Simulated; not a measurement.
# States layer by layer in Rb/Al(110)

The density of states of Rb/Al(110), projected onto the atoms of each layer (RPBE, 4 × 5 k-points in the plane). Symbols along the top name the layers, the dashed line is the Fermi level. The brightest or darkest 1 % of values share one colour.

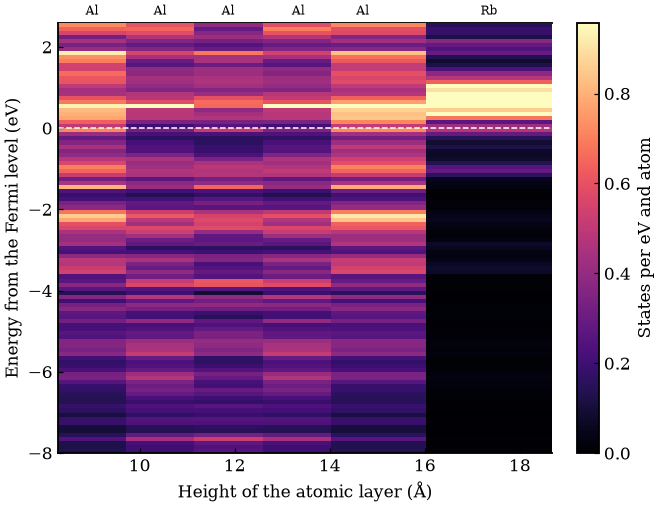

Within 1 eV of the Fermi level the Al layer at 14.7 Å has the most states, 0.61 per eV and atom, and the Al layer at 11.9 Å the fewest, 0.38. There is one Rb atom to 46.4 Å² of surface. Rb sits on the upper face alone. The lower face is bare. Only some of the empty bands were computed, so the map stops below the last of them and may lack states near its top.

Measured cost: 4.2 min on 4 threads of Arm Neoverse N1, shared host (relaxation of atoms and DOS, RPBE, RbAl20, 21 atoms, k-mesh 4×5×1, cutoff 420 eV).
